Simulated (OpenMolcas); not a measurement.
Single-point calculation of C$_{3}$H$_{5}$Cl (part 1 of 2)

System: C$_{3}$H$_{5}$Cl, SMILES C=C(C)Cl.
Method: CASPT2/ANO-L-VDZ (OpenMolcas 26.06).

The geometry comes from this level: PBE0-D4/def2-TZVP.

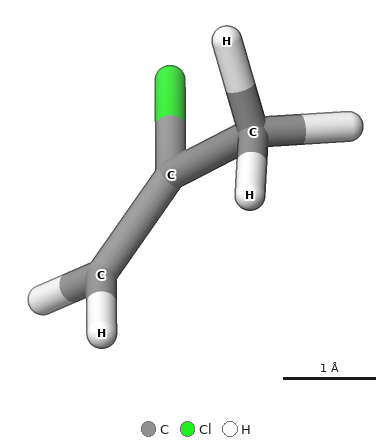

Figure 1. The structure as given in the input (stick view, seen at a tilt). Bond lengths as drawn: C–C 1.32 to 1.49 Å, C–Cl 1.74 Å and C–H 1.08 to 1.09 Å.

## The input
```
* C3H5Cl CASPT2

&gateway
  coord
  input.xyz
  basis
  ANO-L-VDZ
  group
  NoSym
  ricd

&seward

&rasscf
  fileorb
  $CurrDir/step2.RasOrb
  spin
  1
  nactel
  6 0 0
  inactive
  17
  ras2
  6
  orblisting
  Nothing

&caspt2
  imaginary
  0.2
```

## File input.xyz
```
9

C     -0.231310     1.302260    -0.474160
C     -0.190530    -0.019610    -0.427330
C      0.323140    -0.847030     0.695450
Cl    -0.777200    -0.951810    -1.773520
H     -0.621600     1.834610    -1.330690
H      0.135450     1.878140     0.367040
H     -0.459760    -1.507750     1.076110
H      1.148070    -1.480680     0.360190
H      0.673750    -0.208140     1.506920
```

Hardware: 1 thread of Arm Neoverse V2, 24 GiB of memory available, shared host.

Launched with:
```bash
export MOLCAS_MEM=1860
pymolcas step3.input > step3.log
```

## What the program printed
```
--- Start Module: gateway ---

                                              &GATEWAY

                       available to each process: 1.9 GB of memory, 1 thread

++    Symmetry information:
      ---------------------

                    Character Table for C1

                             E
                    a        1  x, y, xy, Rz, z, xz, Ry, yz, Rx, I
--

++    Basis set information:
      ----------------------

      Basis set label: C.ANO-L...3S2P.

      Electronic valence basis set:
      ------------------
      Associated Effective Charge   6.000000 au
      Associated Actual Charge      6.000000 au
      Nuclear Model: Point charge

      Shell  nPrim  nBasis  Cartesian Spherical Contaminant
         s      14       3        X
         p       9       2        X

      Basis set label: CL.ANO-L...4S3P.

      Electronic valence basis set:
      ------------------
      Associated Effective Charge  17.000000 au
      Associated Actual Charge     17.000000 au
      Nuclear Model: Point charge

      Shell  nPrim  nBasis  Cartesian Spherical Contaminant
         s      17       4        X
         p      12       3        X

      Basis set label: H.ANO-L...2S.

      Electronic valence basis set:
      ------------------
      Associated Effective Charge   1.000000 au
      Associated Actual Charge      1.000000 au
      Nuclear Model: Point charge

      Shell  nPrim  nBasis  Cartesian Spherical Contaminant
         s       8       2        X
--

++    Molecular structure info:
      -------------------------

                    ************************************************
                    **** Cartesian Coordinates / bohr, angstrom ****
                    ************************************************

     Center  Label                x              y              z                     x              y              z
        1      C1              -0.437113       2.460915      -0.896033             -0.231310       1.302260      -0.474160
        2      C2              -0.360050      -0.037058      -0.807537             -0.190530      -0.019610      -0.427330
        3      C3               0.610646      -1.600655       1.314210              0.323140      -0.847030       0.695450
        4      CL4             -1.468695      -1.798660      -3.351467             -0.777200      -0.951810      -1.773520
        5      H5              -1.174654       3.466910      -2.514640             -0.621600       1.834610      -1.330690
        6      H6               0.255963       3.549170       0.693605              0.135450       1.878140       0.367040
        7      H7              -0.868820      -2.849235       2.033553             -0.459760      -1.507750       1.076110
        8      H8               2.169538      -2.798080       0.680660              1.148070      -1.480680       0.360190
        9      H9               1.273203      -0.393328       2.847666              0.673750      -0.208140       1.506920

                    ***************************************
                    *    InterNuclear Distances / bohr    *
                    ***************************************

               1 C1            2 C2            3 C3            4 CL4           5 H5            6 H6
    1 C1       0.000000
    2 C2       2.500727        0.000000
    3 C3       4.741236        2.808718        0.000000
    4 CL4      5.023674        3.286932        5.111889        0.000000
    5 H5       2.043498        3.981906        6.597545        5.339754        0.000000
    6 H6       2.047340        3.936233        5.199197        6.923608        3.513725        0.000000
    7 H7       6.080011        4.029762        2.065243        5.519239        7.789305        6.633263
    8 H8       6.077632        4.029490        2.065274        5.522104        7.787404        6.629443
    9 H9       5.008708        4.019322        2.061094        6.922587        7.046117        4.606305

               7 H7            8 H8            9 H9
    7 H7       0.000000
    8 H8       3.326343        0.000000
    9 H9       3.358947        3.358893        0.000000

                    *******************************************
                    *    InterNuclear Distances / angstrom    *
                    *******************************************

               1 C1            2 C2            3 C3            4 CL4           5 H5            6 H6
    1 C1       0.000000
    2 C2       1.323328        0.000000
    3 C3       2.508954        1.486309        0.000000
    4 CL4      2.658414        1.739369        2.705095        0.000000
    5 H5       1.081372        2.107134        3.491271        2.825676        0.000000
    6 H6       1.083406        2.082965        2.751296        3.663816        1.859383        0.000000
    7 H7       3.217403        2.132458        1.092879        2.920656        4.121923        3.510172
    8 H8       3.216144        2.132314        1.092896        2.922172        4.120917        3.508150
    9 H9       2.650494        2.126934        1.090684        3.663276        3.728644        2.437552

               7 H7            8 H8            9 H9
    7 H7       0.000000
    8 H8       1.760225        0.000000
    9 H9       1.777478        1.777450        0.000000

                    **************************************
                    *    Valence Bond Angles / degree    *
                    **************************************
                          Atom centers                 Phi
                      2 C2       1 C1       5 H5       122.07
                      2 C2       1 C1       6 H6       119.54
                      5 H5       1 C1       6 H6       118.39
                      1 C1       2 C2       3 C3       126.40
                      2 C2       3 C3       7 H7       110.62
                      2 C2       3 C3       8 H8       110.60
                      2 C2       3 C3       9 H9       110.31
                      7 H7       3 C3       8 H8       107.28
                      7 H7       3 C3       9 H9       108.98
                      8 H8       3 C3       9 H9       108.98

           ***************************************************************
           *              Valence Dihedral Angles / degree               *
           ***************************************************************
                    Atom centers                       Phi1     Phi2     Theta
           3 C3       2 C2       1 C1       5 H5        126.40   122.07   180.00
           3 C3       2 C2       1 C1       6 H6        126.40   119.54    -0.01
           1 C1       2 C2       3 C3       7 H7        126.40   110.62   120.75
           1 C1       2 C2       3 C3       8 H8        126.40   110.60  -120.53
           1 C1       2 C2       3 C3       9 H9        126.40   110.31     0.10
--

            Nuclear Potential Energy            149.77238139 au

--- Stop Module: gateway /rc=_RC_ALL_IS_WELL_ ---

--- Start Module: seward ---

                                              &SEWARD

                       available to each process: 1.9 GB of memory, 1 thread

               SEWARD will generate:
                  Multipole Moment integrals up to order  2
                  Kinetic Energy integrals
                  Nuclear Attraction integrals (point charge)
                  One-Electron Hamiltonian integrals
                  Velocity integrals
                  Orbital angular momentum around ( -0.6832  -0.6846  -1.5538 )
                  Velocity quadrupole around ( -0.6832  -0.6846  -1.5538 )
                  RI decomposed two-electron repulsion integrals stored Cholesky style
                   - acCD auxiliary basis
                   - CD Threshold:   1.00E-04

                   Integrals are discarded if absolute value <: 1.00E-14
                   Integral cutoff threshold is set to       <: 1.00E-16

            Nuclear Potential Energy            149.77238139 au

      Basis set specifications :
      Symmetry species         a
      Basis functions           50

--- Stop Module: seward /rc=_RC_ALL_IS_WELL_ ---

--- Start Module: rasscf ---

                                              &RASSCF

                       available to each process: 1.9 GB of memory, 1 thread

      Header of the ONEINT file:
      --------------------------

      OrdInt status: non-squared

      Cartesian coordinates in angstrom:
      -----------------------------------------------------
      No.  Label        X            Y            Z
      -----------------------------------------------------
       1   C1        -0.23131000   1.30226000  -0.47416000
       2   C2        -0.19053000  -0.01961000  -0.42733000
       3   C3         0.32314000  -0.84703000   0.69545000
       4   CL4       -0.77720000  -0.95181000  -1.77352000
       5   H5        -0.62160000   1.83461000  -1.33069000
       6   H6         0.13545000   1.87814000   0.36704000
       7   H7        -0.45976000  -1.50775000   1.07611000
       8   H8         1.14807000  -1.48068000   0.36019000
       9   H9         0.67375000  -0.20814000   1.50692000
      -----------------------------------------------------
      Nuclear repulsion energy =  149.77238139

++    Wave function specifications:
      -----------------------------

      Number of closed shell electrons          34
      Number of electrons in active shells       6
      Max number of holes in RAS1 space          0
      Max nr of electrons in RAS3 space          0
      Number of inactive orbitals               17
      Number of active orbitals                  6
      Number of secondary orbitals              27
      Spin quantum number                      0.0
      State symmetry                             1
--

++    Orbital specifications:
      -----------------------

      Symmetry species                           1
                                                 a
      Frozen orbitals                            0
      Inactive orbitals                         17
      Active orbitals                            6
      RAS1 orbitals                              0
      RAS2 orbitals                              6
      RAS3 orbitals                              0
      Secondary orbitals                        27
      Deleted orbitals                           0
      Number of basis functions                 50
--

++    CI expansion specifications:
      ----------------------------

      Number of CSFs                           175
      Number of spin combinations              210
      Number of determinants                   400
      Number of root(s) required                 1
      Root chosen for geometry opt.              1
      CI root used                               1

      highest root included in the CI            1
      max. size of the explicit Hamiltonian    175
--

++    Optimization specifications:
      ----------------------------

      RASSCF algorithm: LK RI/DF
      Maximum number of macro iterations       200
      Maximum number of SX iterations          100
      Threshold for RASSCF energy            1.000E-08
      Threshold for max MO rotation          1.000E-01
      Threshold for max BLB element          1.000E-04
      Level shift parameter                  5.000E-01
      Make Quasi-Newton update
--

      The MO-coefficients are taken from the file:
      step2.RasOrb
      Title: RASSCF average (pseudo-natural) orbitals

      Total molecular charge    0.00

      ************************************************************************************************************************
      *                                            Wave function control section                                             *
      ************************************************************************************************************************
```

The OpenMolcas run behind this (9 atoms in its input) took 2.4 s of wall time on one thread of Arm Neoverse V2. The machine was shared with other jobs.
